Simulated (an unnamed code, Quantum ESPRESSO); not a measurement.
# C(100) 2×1, F on each dimer atom of both faces: the 4πα/A at a withheld member of a series

How the rows were computed: Quantum ESPRESSO 7.5, PBE, GBRV ultrasoft. All atoms relax in a periodic cell with 16 Å of vacuum in the starting cell; runs with a sawtooth field of 0 and 0.1 V/Å and a dipole correction follow on the relaxed atoms, and bands along a path. Fermi-Dirac smearing of 0.002 Ry. The slabs take the lattice constants of the bulk relaxed by the same program. The series steps the number of layers.

| number of layers | 4πα/A (Å) |
| --- | --- |
| 5 layers | 5.780 |
| 7 layers | 7.271 |
| 11 layers | 10.242 |
| 13 layers | 11.728 |
| 15 layers | 13.213 |

**Question.** What is the 4πα/A at 9 layers?

**Worked estimate.** The rows at 7 layers and 11 layers give a slope of (10.242 − (7.271))/(11 − (7)) = 0.7428, so a straight line gives 8.757 Å. A parabola through these and the row at 5 layers gives 8.758 Å.

What the calculation gave: 8.766 Å. The line misses by −0.009 and the parabola by −0.008 Å. Both misses are under 5 % of the step from the nearer row.

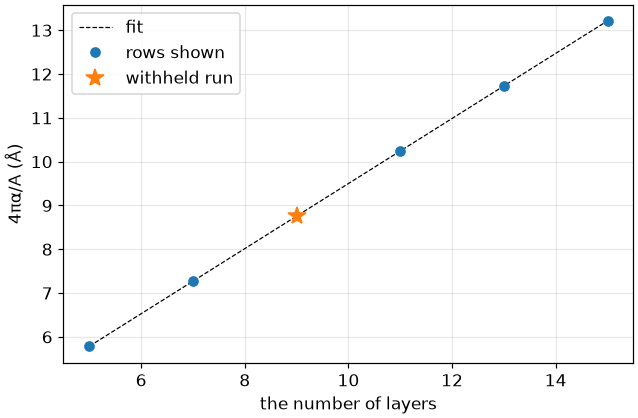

The rows shown, the fit and the withheld run.

Caveats: Semilocal gaps are too small; no spin-orbit coupling; every broken bond is capped, which crowds large atoms; the ions are held in the field.

Wall times in the study that this comes from, which may hold more runs than are used here (PBE, 14 to 34 atoms), all on 4 MPI ranks of Arm Neoverse V1, shared host:

| program | run | k-mesh | cutoff | runs | wall time |
| --- | --- | --- | --- | --- | --- |
| Quantum ESPRESSO's pw.x | relaxation of atoms | 4×8×1 | 40 Ry | 6 | 6.1 to 44 min each |
| Quantum ESPRESSO's pw.x | SCF | 4×8×1 | 40 Ry | 12 | 29 s to 2.7 min each |
| Quantum ESPRESSO's pp.x | post-processing | – | – | 12 | 0.85 to 0.94 s each |
| Quantum ESPRESSO's pw.x | bands at fixed density | – | 40 Ry | 6 | 51 s to 3.9 min each |

Each time is that of one step. Some steps read the files of earlier runs, which need not all be listed here.
